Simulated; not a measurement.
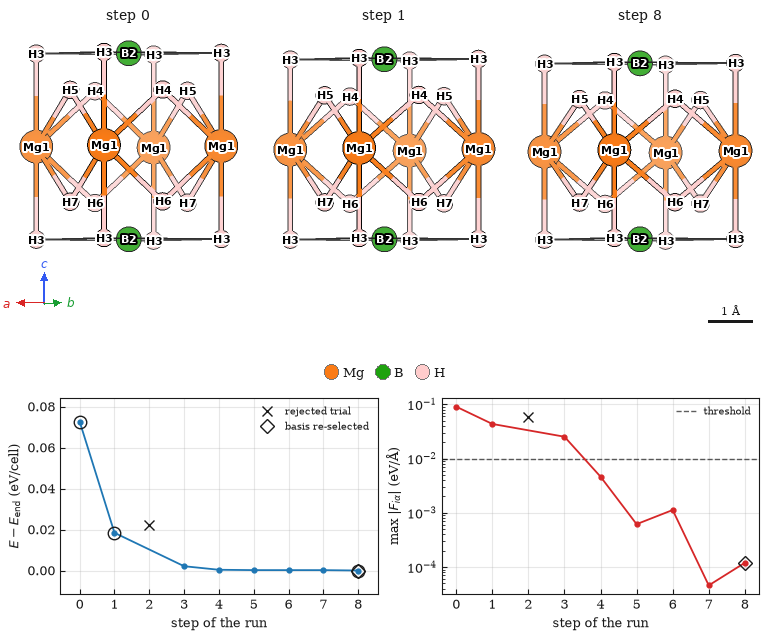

Frames of a relaxation of solid MgBH₅ (built on the SiSnPd5-123 type type), marked on the history of the run. A ball-and-stick model of the cell of the calculation, seen from a free direction.

The calculation used DFT, r2SCAN+rVV10, plane waves, PAW. Set-up: plane-wave cutoff 500 eV; k-point mesh 8 × 8 × 6; occupations fermi dirac; smearing width 0.03 eV; no spin polarisation; cell and atoms relaxed; force threshold 0.01 eV/Å; at most 120 steps.

What happens along the run?

Answer. After 6 accepted moves (8 points after the start) the energy has fallen by 72.7 meV per cell of the calculation. The largest force component goes from 0.09 to 0.00012 eV/Å. Pressure: 0.21 GPa at the start and 0.00 GPa at the end. The line search rejected the trial step at point 2 of the run, counted from 0. At 1 point the geometry stayed and the basis and grid were re-selected for the new cell (energy shift of 0.2 meV per cell of the calculation at most each time). The largest moves relative to the cell, 0.026 Å, are those of H4, H5, H6 and H7. H4 goes along −c. B and Mg stay in place. The drawn cell changes as follows: a = b 3.092 → 3.191 Å (+3.2 %), c 4.247 → 4.015 Å (−5.5 %); the volume changes by +0.7 %. Near-neighbour distances that change, for instance: Mg1–H3 2.124 → 2.008 Å, Mg1–H4 2.005 → 1.985 Å. Among the angles between lasting bonds that change: Mg1–H4–Mg1 100.9° → 107.0°. The space group stays P4/mmm (No. 123). Energy changes below include the shifts from bases selected anew. From step 0 to 1: volume +0.1 %, energy −54.3 meV per cell of the calculation. From step 1 to 8: volume +0.6 %, energy −18.4 meV per cell of the calculation.

```json
{"step": "0", "E − E(0), meV/atom": "0.00", "largest force component, eV/Å": "0.0902", "pressure, GPa": "0.21", "volume, Å³/atom": "5.799", "note": ""}
{"step": "1", "E − E(0), meV/atom": "-7.75", "largest force component, eV/Å": "0.0434", "pressure, GPa": "0.31", "volume, Å³/atom": "5.806", "note": ""}
{"step": "2", "E − E(0), meV/atom": "-7.24", "largest force component, eV/Å": "0.0587", "pressure, GPa": "0.64", "volume, Å³/atom": "5.849", "note": "rejected"}
{"step": "3", "E − E(0), meV/atom": "-10.08", "largest force component, eV/Å": "0.0252", "pressure, GPa": "-0.92", "volume, Å³/atom": "5.912", "note": ""}
{"step": "4", "E − E(0), meV/atom": "-10.33", "largest force component, eV/Å": "0.0046", "pressure, GPa": "0.37", "volume, Å³/atom": "5.816", "note": ""}
{"step": "5", "E − E(0), meV/atom": "-10.35", "largest force component, eV/Å": "0.0006", "pressure, GPa": "-0.01", "volume, Å³/atom": "5.844", "note": ""}
{"step": "6", "E − E(0), meV/atom": "-10.36", "largest force component, eV/Å": "0.0011", "pressure, GPa": "-0.01", "volume, Å³/atom": "5.844", "note": ""}
{"step": "7", "E − E(0), meV/atom": "-10.36", "largest force component, eV/Å": "0.0000", "pressure, GPa": "0.00", "volume, Å³/atom": "5.843", "note": ""}
{"step": "8", "E − E(0), meV/atom": "-10.38", "largest force component, eV/Å": "0.0001", "pressure, GPa": "0.00", "volume, Å³/atom": "5.843", "note": "same geometry, new basis"}
```

Timing: the r2SCAN+rVV10 relaxation behind this (7 atoms in its input) took 18 s on 4 threads of Arm Neoverse V1, with a peak memory of 0.49 GiB. Command: `dft run input.yaml --threads 4 --pin off --max-ram 4608MiB --backend cpu --events-out ev --progress --plain --runs-dir out`. The host was shared, so the time is rough. The program was a development build.
